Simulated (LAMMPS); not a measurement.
# Geometry relaxation, with input and output: MoS$_{2}$ (part 1 of 2)

MoS$_{2}$ (slab, 6 atoms in the cell), computed with classical potential MoS.rebomos (style rebomos) (LAMMPS 22 Jul 2025 update 4).

The geometry comes from this level: r2scan-rvv10.

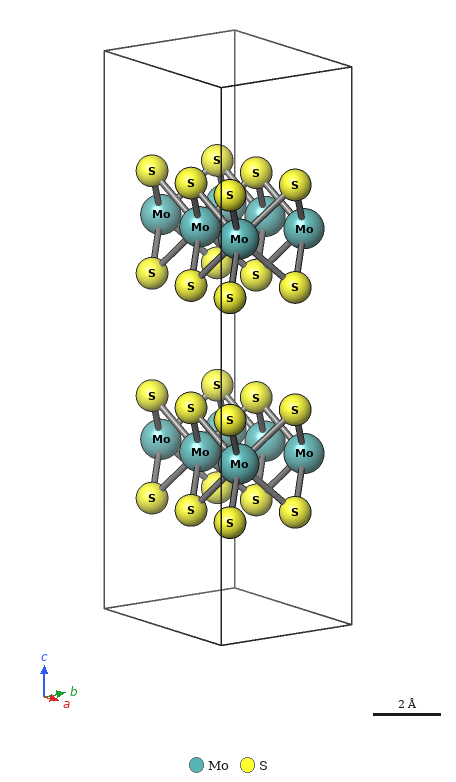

Figure 1. The structure as given in the input (ball-and-stick view of the 3 × 2 repeat of the cell, with the vacuum cut short, seen slightly off an axis). Near neighbours in the crystal (not all of them lie inside the picture): Mo has 6 S at 2.40 Å; S has 3 Mo at 2.40 Å.

Results in brief

| quantity | value |
| --- | --- |
| outcome | converged |
| potential energy | −43.0444 eV |
| final volume | 376.71 Å³ |
| hardware | 1 thread of Arm Neoverse N1, 16 GiB of memory available, shared host |
| peak memory | 0.03 GiB |

Input file
```
units metal
boundary p p p
atom_style atomic
read_data data.lmp
pair_style rebomos
pair_coeff * * MoS.rebomos Mo S
thermo_style custom step pe press pxx pyy pzz pyz pxz pxy vol fmax
thermo_modify format float %.8f
dump 1 all custom 10 dump.lmp id type x y z fx fy fz
dump_modify 1 sort id format float %.8f
thermo 10
fix 1 all box/relax x 0.0 y 0.0 xy 0.0 vmax 0.001
min_style cg
minimize 0.0 1.0e-6 400 4000
minimize 0.0 1.0e-6 400 4000
unfix 1
undump 1
write_dump all custom end.lmp id type x y z modify sort id format float %.8f
run 0
```

File data.lmp
```
crystal

6 atoms
2 atom types

0.0 3.17151692 xlo xhi
0.0 2.74661422 ylo yhi
0.0 43.38003584 zlo zhi
-1.58575846 0.00000000 0.00000000 xy xz yz

Masses

1 95.9500
2 32.0600

Atoms

1 1 -0.00000000 1.83107615 10.58602893
2 2 1.58575846 0.91553807 12.14211333
3 2 1.58575846 0.91553807 9.03012226
4 1 -0.00000000 1.83107615 17.41397107
5 2 1.58575846 0.91553807 18.96987774
6 2 1.58575846 0.91553807 15.85788667
```

Run as:
```bash
lmp -in in.lmp -log none -nocite
```

Log
```
using 1 OpenMP thread(s) per MPI task
Reading data file ...
  triclinic box = (0 0 0) to (3.1715169 2.7466142 43.380036) with tilt (-1.5857585 0 0)
WARNING: Triclinic box skew is large. LAMMPS will run inefficiently. (src/src/domain.cpp:221)
  1 by 1 by 1 MPI processor grid
  reading atoms ...
  6 atoms
  read_data CPU = 0.001 seconds
Neighbor list info ...
  max neighbors/atom: 2000, page size: 100000
  master list distance cutoff = 13.4
  ghost atom cutoff = 13.4
  binsize = 6.7, bins = 1 1 7
  1 neighbor lists, perpetual/occasional/extra = 1 0 0
  (1) pair rebomos, perpetual
      attributes: full, newton on, ghost
      pair build: full/bin/ghost
      stencil: full/ghost/bin/3d
      bin: standard
Setting up cg style minimization ...
  Unit style    : metal
  Current step  : 0
WARNING: Energy due to 6 extra global DOFs will be included in minimizer energies
 (src/src/min.cpp:222)
Per MPI rank memory allocation (min/avg/max) = 5.244 | 5.244 | 5.244 Mbytes
   Step         PotEng         Press           Pxx            Pyy            Pzz            Pyz            Pxz            Pxy           Volume          Fmax
         0  -42.84351343 18933.15251190 8921.73041501 8921.73219476 38955.99492592 -0.00000000 -0.00000000 -0.00000000 377.88060619 1.54049805
        10  -42.98467804 5497.62572740 -484.90761626 -485.01383506 17462.79863352 0.00000000 0.00000000 194.66742719 380.95075773 0.71413006
        20  -43.03516351 -699.15190369 -355.70713461 -349.26844374 -1392.48013273 -0.00000000 0.00000000 -110.53314226 376.89256630 0.02113293
        30  -43.03777408 -331.05648843 -177.58139560 35.20100471 -850.78907440 0.00000000 0.00000000 100.90257518 376.75945643 0.02236933
        40  -43.03860123 -409.20290367 -304.06035455 -172.34953477 -751.19882168 0.00000000 -0.00000000 420.11709712 376.90813939 0.02754615
        50  -43.03996527 -467.90101672 -137.75808833 -200.64966884 -1065.29529298 -0.00000000 0.00000000 -112.31185538 376.77096174 0.03455064
        60  -43.04102074 -439.36289356 -184.47019880 -168.18788277 -965.43059909 0.00000000 -0.00000000 -109.71793153 376.78320781 0.01487923
        70  -43.04272986 -115.07946278 118.79944295 73.90105900 -537.93889029 -0.00000003 0.00000003 -131.33140509 376.61695570 0.01597512
        80  -43.04316694 -70.36828800 198.30165761 51.66066853 -461.06719014 0.00000001 -0.00000001 -44.03136921 376.59698307 0.02490609
        90  -43.04351089 -215.71125696 -80.95257586 8.20820427 -574.38939930 -0.00000003 0.00000004 -149.52505837 376.69306732 0.01040787
       100  -43.04399474 -99.45730875 122.11591715 137.04433424 -557.53217763 -0.00000055 0.00000064 390.72465949 376.52730259 0.04783922
       110  -43.04425273 -57.61196459 61.94518803 -27.30473175 -207.47635003 0.00000007 -0.00000008 -46.39117343 376.68271199 0.00380094
       120  -43.04428981 -60.89631379 -10.63248142 21.57160282 -193.62806276 0.00000013 -0.00000015 -7.84617481 376.69086295 0.00238692
       130  -43.04434791 -45.44754763 -50.94678215 37.83907672 -123.23493745 -0.00000037 0.00000043 40.07880540 376.70506384 0.00300327
       140  -43.04435773 -27.23791386 47.57697763 -38.35658707 -90.93413214 0.00000027 -0.00000032 30.96484908 376.70038551 0.00195803
       150  -43.04436508 -27.80625570 1.11081820 -2.65916899 -81.87041631 -0.00000057 0.00000065 -28.83038648 376.70437514 0.00286360
       160  -43.04437002 -23.52142881 -27.71464703 27.10818328 -69.95782269 -0.00000003 0.00000003 5.84837943 376.70498954 0.00116361
       170  -43.04437340 -9.84484159 32.17164745 -9.72879852 -51.97737371 0.00000004 -0.00000004 10.48027201 376.69787630 0.00097442
       180  -43.04437682 -13.43030327 4.31969859 -1.57335923 -43.03724917 0.00000000 -0.00000000 -6.22935124 376.70598259 0.00053603
       190  -43.04437790 -11.86326700 -8.11983946 9.73695873 -37.20692026 -0.00000001 0.00000001 -4.09052433 376.70688793 0.00045700
       200  -43.04438096 -3.18772706 -0.73501284 -2.02162930 -6.80653902 0.00000008 -0.00000009 3.34841611 376.71104145 0.00028647
       210  -43.04438100 -2.10504071 0.84538426 -1.12567768 -6.03482870 -0.00000001 0.00000001 -1.03798183 376.71013940 0.00008470
       220  -43.04438103 -2.94220083 0.42845695 -4.64441518 -4.61064426 0.00000003 -0.00000002 -0.42889262 376.71173011 0.00042395
       230  -43.04438107 -0.63643043 -0.40100303 0.15299699 -1.66128524 0.00000000 -0.00000000 -0.29016960 376.71048324 0.00002170
       240  -43.04438107 -0.52221026 -0.05105044 -0.07070641 -1.44487395 -0.00000000 0.00000000 0.03901488 376.71045344 0.00001830
       250  -43.04438107 -0.36402675 0.05813958 -0.27049312 -0.87972671 0.00000001 -0.00000000 0.09437891 376.71053351 0.00001200
       260  -43.04438107 -0.21378659 0.24696794 -0.18022255 -0.70810516 0.00000000 -0.00000000 -0.24604798 376.71044245 0.00002008
       270  -43.04438107 0.09440499 0.81273476 -0.28522188 -0.24429790 -0.00000000 0.00000000 -0.14706932 376.71030540 0.00002235
       280  -43.04438107 -0.07931241 0.00451718 -0.01566392 -0.22679048 -0.00000000 0.00000000 -0.04523380 376.71051246 0.00000297
       290  -43.04438107 -0.02751900 -0.12688964 0.04975173 -0.00541909 -0.00000000 0.00000000 -0.06778335 376.71057712 0.00000776
       300  -43.04438107 -0.02671833 -0.00293444 -0.01814534 -0.05907522 -0.00000000 0.00000000 0.01082586 376.71052765 0.00000144
       310  -43.04438107 -0.01513450 0.00945198 -0.01048940 -0.04436608 -0.00000000 -0.00000000 -0.01304819 376.71052197 0.00000063
       320  -43.04438107 -0.01842146 0.01119704 -0.02016136 -0.04630005 -0.00000000 0.00000000 -0.00197449 376.71052319 0.00000101
       330  -43.04438107 -0.00836505 -0.00326113 0.00003573 -0.02186975 0.00000000 0.00000000 -0.01149865 376.71052562 0.00000058
       336  -43.04438107 -0.00741003 0.00071553 -0.00049549 -0.02245013 0.00000000 0.00000000 0.00040406 376.71052372 0.00000027
Loop time of 0.141032 on 1 procs for 336 steps with 6 atoms

99.2% CPU use with 1 MPI tasks x 1 OpenMP threads

Minimization stats:
  Stopping criterion = force tolerance
  Energy initial, next-to-last, final =
     -42.8435134276177  -43.0443810742929  -43.0443810742931
  Force two-norm initial, final = 4.2590151 7.313961e-07
  Force max component initial, final = 2.1042311 2.7412397e-07
  Final line search alpha, max atom move = 1 2.7412397e-07
  Iterations, force evaluations = 336 634

MPI task timing breakdown:
Section |  min time  |  avg time  |  max time  |%varavg| %total
---------------------------------------------------------------
Pair    | 0.12374    | 0.12374    | 0.12374    |   0.0 | 87.74
Neigh   | 0          | 0          | 0          |   0.0 |  0.00
Comm    | 0.0038163  | 0.0038163  | 0.0038163  |   0.0 |  2.71
Output  | 0.0021687  | 0.0021687  | 0.0021687  |   0.0 |  1.54
Modify  | 0          | 0          | 0          |   0.0 |  0.00
Other   |            | 0.01131    |            |       |  8.02

Nlocal:              6 ave           6 max           6 min
Histogram: 1 0 0 0 0 0 0 0 0 0
Nghost:           1083 ave        1083 max        1083 min
Histogram: 1 0 0 0 0 0 0 0 0 0
Neighs:              0 ave           0 max           0 min
Histogram: 1 0 0 0 0 0 0 0 0 0
FullNghs:         2054 ave        2054 max        2054 min
Histogram: 1 0 0 0 0 0 0 0 0 0

Total # of neighbors = 2054
Ave neighs/atom = 342.33333
Neighbor list builds = 0
Dangerous builds = 0
Setting up cg style minimization ...
  Unit style    : metal
  Current step  : 336
WARNING: Energy due to 6 extra global DOFs will be included in minimizer energies
 (src/src/min.cpp:222)
Per MPI rank memory allocation (min/avg/max) = 6.495 | 6.495 | 6.495 Mbytes
   Step         PotEng         Press           Pxx            Pyy            Pzz            Pyz            Pxz            Pxy           Volume          Fmax
       336  -43.04438107 -0.00741003 0.00071553 -0.00049549 -0.02245013 -0.00000000 0.00000000 0.00040406 376.71052372 0.00000027
       340  -43.04438107 0.00196491 0.02007185 -0.00394079 -0.01023634 0.00000000 -0.00000000 -0.00337263 376.71051880 0.00000090
       344  -43.04438107 -0.00213824 0.00042136 -0.00269141 -0.00414468 -0.00000000 -0.00000000 0.00154525 376.71052577 0.00000022
Loop time of 0.0039302 on 1 procs for 8 steps with 6 atoms

100.0% CPU use with 1 MPI tasks x 1 OpenMP threads

Minimization stats:
  Stopping criterion = force tolerance
  Energy initial, next-to-last, final =
     -43.0443810742931   -43.044381074294  -43.0443810742941
  Force two-norm initial, final = 7.3128163e-07 9.7605862e-07
  Force max component initial, final = 2.7412397e-07 6.3281582e-07
  Final line search alpha, max atom move = 1 6.3281582e-07
  Iterations, force evaluations = 8 16

MPI task timing breakdown:
Section |  min time  |  avg time  |  max time  |%varavg| %total
---------------------------------------------------------------
Pair    | 0.0034093  | 0.0034093  | 0.0034093  |   0.0 | 86.75
Neigh   | 0          | 0          | 0          |   0.0 |  0.00
Comm    | 0.00010151 | 0.00010151 | 0.00010151 |   0.0 |  2.58
Output  | 6.1422e-05 | 6.1422e-05 | 6.1422e-05 |   0.0 |  1.56
Modify  | 0          | 0          | 0          |   0.0 |  0.00
Other   |            | 0.000358   |            |       |  9.11

Nlocal:              6 ave           6 max           6 min
Histogram: 1 0 0 0 0 0 0 0 0 0
Nghost:           1083 ave        1083 max        1083 min
Histogram: 1 0 0 0 0 0 0 0 0 0
Neighs:              0 ave           0 max           0 min
Histogram: 1 0 0 0 0 0 0 0 0 0
FullNghs:         2054 ave        2054 max        2054 min
Histogram: 1 0 0 0 0 0 0 0 0 0

Total # of neighbors = 2054
Ave neighs/atom = 342.33333
Neighbor list builds = 0
Dangerous builds = 0
WARNING: No fixes with time integration, atoms won't move
Setting up Verlet run ...
  Unit style    : metal
  Current step  : 344
  Time step     : 0.001
Per MPI rank memory allocation (min/avg/max) = 4.119 | 4.119 | 4.119 Mbytes
   Step         PotEng         Press           Pxx            Pyy            Pzz            Pyz            Pxz            Pxy           Volume          Fmax
       344  -43.04438107 -0.00213824 0.00042136 -0.00269141 -0.00414468 -0.00000000 -0.00000000 0.00154525 376.71052577 0.00000022
Loop time of 1.247e-06 on 1 procs for 0 steps with 6 atoms

160.4% CPU use with 1 MPI tasks x 1 OpenMP threads

MPI task timing breakdown:
Section |  min time  |  avg time  |  max time  |%varavg| %total
---------------------------------------------------------------
Pair    | 0          | 0          | 0          |   0.0 |  0.00
Neigh   | 0          | 0          | 0          |   0.0 |  0.00
Comm    | 0          | 0          | 0          |   0.0 |  0.00
Output  | 0          | 0          | 0          |   0.0 |  0.00
Modify  | 0          | 0          | 0          |   0.0 |  0.00
Other   |            | 1.247e-06  |            |       |100.00

Nlocal:              6 ave           6 max           6 min
Histogram: 1 0 0 0 0 0 0 0 0 0
Nghost:           1083 ave        1083 max        1083 min
Histogram: 1 0 0 0 0 0 0 0 0 0
Neighs:              0 ave           0 max           0 min
Histogram: 1 0 0 0 0 0 0 0 0 0
FullNghs:         2054 ave        2054 max        2054 min
Histogram: 1 0 0 0 0 0 0 0 0 0

Total # of neighbors = 2054
Ave neighs/atom = 342.33333
Neighbor list builds = 0
Dangerous builds = 0
```

Trajectory as extended XYZ (Å, eV, eV/Å), 37 frames, from step=0 to step=344
```
6
Lattice="3.1715 0.0000 0.0000 -1.5858 2.7466 0.0000 0.0000 0.0000 43.3800" Properties=species:S:1:pos:R:3:forces:R:3 step=0 energy=-42.84351 pressure_GPa=1.89
Mo    0.0000    1.8311   10.5860    0.0000   0.0000   0.0087
S     1.5858    0.9155   12.1421    0.0000   0.0000   1.5405
S     1.5858    0.9155    9.0301    0.0000   0.0000  -1.5062
Mo    0.0000    1.8311   17.4140    0.0000   0.0000  -0.0087
S     1.5858    0.9155   18.9699    0.0000   0.0000   1.5062
S     1.5858    0.9155   15.8579    0.0000   0.0000  -1.5405
6
Lattice="3.1844 0.0000 0.0000 -1.5937 2.7578 0.0000 0.0000 0.0000 43.3800" Properties=species:S:1:pos:R:3:forces:R:3 step=10 energy=-42.98468 pressure_GPa=0.55
Mo   -0.0076    1.8329   10.5863    0.0128   0.0000   0.0132
S     1.5853    0.9137   12.1728   -0.0064   0.0000   0.7141
S     1.5853    0.9137    9.0003   -0.0064   0.0000  -0.6852
Mo   -0.0076    1.8329   17.4137    0.0128   0.0000  -0.0132
S     1.5853    0.9137   18.9997   -0.0064   0.0000   0.6852
S     1.5853    0.9137   15.8272   -0.0064   0.0000  -0.7141
6
Lattice="3.1674 0.0000 0.0000 -1.5827 2.7430 0.0000 0.0000 0.0000 43.3800" Properties=species:S:1:pos:R:3:forces:R:3 step=20 energy=-43.03516 pressure_GPa=-0.07
Mo    0.0028    1.8305   10.5894   -0.0046  -0.0001   0.0136
S     1.5861    0.9161   12.2121    0.0023   0.0001   0.0061
S     1.5861    0.9161    8.9673    0.0023   0.0001   0.0211
Mo    0.0028    1.8305   17.4106   -0.0046  -0.0001  -0.0136
S     1.5861    0.9161   19.0327    0.0023   0.0001  -0.0211
S     1.5861    0.9161   15.7879    0.0023   0.0001  -0.0061
6
Lattice="3.1674 0.0000 0.0000 -1.5844 2.7421 0.0000 0.0000 0.0000 43.3800" Properties=species:S:1:pos:R:3:forces:R:3 step=30 energy=-43.03777 pressure_GPa=-0.03
Mo    0.0014    1.8304   10.6185    0.0078  -0.0049   0.0139
S     1.5856    0.9163   12.2404   -0.0039   0.0025   0.0224
S     1.5856    0.9163    8.9970   -0.0039   0.0025   0.0027
Mo    0.0014    1.8304   17.3815    0.0078  -0.0049  -0.0139
S     1.5856    0.9163   19.0030   -0.0039   0.0025  -0.0027
S     1.5856    0.9163   15.7596   -0.0039   0.0025  -0.0224
6
Lattice="3.1678 0.0000 0.0000 -1.5873 2.7428 0.0000 0.0000 0.0000 43.3800" Properties=species:S:1:pos:R:3:forces:R:3 step=40 energy=-43.03860 pressure_GPa=-0.04
Mo   -0.0008    1.8305   10.6306    0.0275  -0.0031   0.0107
S     1.5848    0.9162   12.2521   -0.0138   0.0016   0.0255
S     1.5849    0.9162    9.0094   -0.0138   0.0016   0.0016
Mo   -0.0008    1.8305   17.3694    0.0275  -0.0031  -0.0107
S     1.5849    0.9162   18.9906   -0.0138   0.0016  -0.0016
S     1.5848    0.9162   15.7479   -0.0138   0.0016  -0.0255
6
Lattice="3.1667 0.0000 0.0000 -1.5825 2.7427 0.0000 0.0000 0.0000 43.3800" Properties=species:S:1:pos:R:3:forces:R:3 step=50 energy=-43.03997 pressure_GPa=-0.05
Mo    0.0031    1.8304   10.6476   -0.0079   0.0016   0.0346
S     1.5860    0.9162   12.2705    0.0040  -0.0008  -0.0020
S     1.5860    0.9162    9.0262    0.0040  -0.0008   0.0026
Mo    0.0031    1.8304   17.3524   -0.0079   0.0016  -0.0346
S     1.5860    0.9162   18.9738    0.0040  -0.0008  -0.0026
S     1.5860    0.9162   15.7295    0.0040  -0.0008   0.0020
6
Lattice="3.1670 0.0000 0.0000 -1.5828 2.7426 0.0000 0.0000 0.0000 43.3800" Properties=species:S:1:pos:R:3:forces:R:3 step=60 energy=-43.04102 pressure_GPa=-0.04
Mo    0.0030    1.8304   10.6633   -0.0115   0.0000   0.0149
S     1.5859    0.9162   12.2856    0.0057   0.0000   0.0071
S     1.5859    0.9162    9.0416    0.0057   0.0000   0.0104
Mo    0.0030    1.8304   17.3367   -0.0115   0.0000  -0.0149
S     1.5859    0.9162   18.9584    0.0057   0.0000  -0.0104
S     1.5859    0.9162   15.7144    0.0057   0.0000  -0.0071
6
Lattice="3.1661 0.0000 0.0000 -1.5820 2.7421 0.0000 0.0000 0.0000 43.3800" Properties=species:S:1:pos:R:3:forces:R:3 step=70 energy=-43.04273 pressure_GPa=-0.01
Mo    0.0035    1.8303   10.6929   -0.0085   0.0011   0.0059
S     1.5860    0.9163   12.3145    0.0044  -0.0005   0.0160
S     1.5861    0.9163    9.0712    0.0042  -0.0006   0.0034
Mo    0.0035    1.8303   17.3071   -0.0085   0.0011  -0.0059
S     1.5861    0.9163   18.9288    0.0042  -0.0006  -0.0034
S     1.5860    0.9163   15.6855    0.0044  -0.0005  -0.0160
6
Lattice="3.1657 0.0000 0.0000 -1.5826 2.7423 0.0000 0.0000 0.0000 43.3800" Properties=species:S:1:pos:R:3:forces:R:3 step=80 energy=-43.04317 pressure_GPa=-0.01
Mo    0.0032    1.8303   10.7018   -0.0046   0.0034   0.0249
S     1.5858    0.9163   12.3239    0.0023  -0.0017   0.0047
S     1.5858    0.9163    9.0807    0.0023  -0.0017  -0.0073
Mo    0.0032    1.8303   17.2982   -0.0046   0.0034  -0.0249
S     1.5858    0.9163   18.9193    0.0023  -0.0017   0.0073
S     1.5858    0.9163   15.6761    0.0023  -0.0017  -0.0047
```

The LAMMPS run behind this (6 atoms in its input) took 0.29 s of wall time on one thread of Arm Neoverse N1. The machine was shared, so the time is rough.
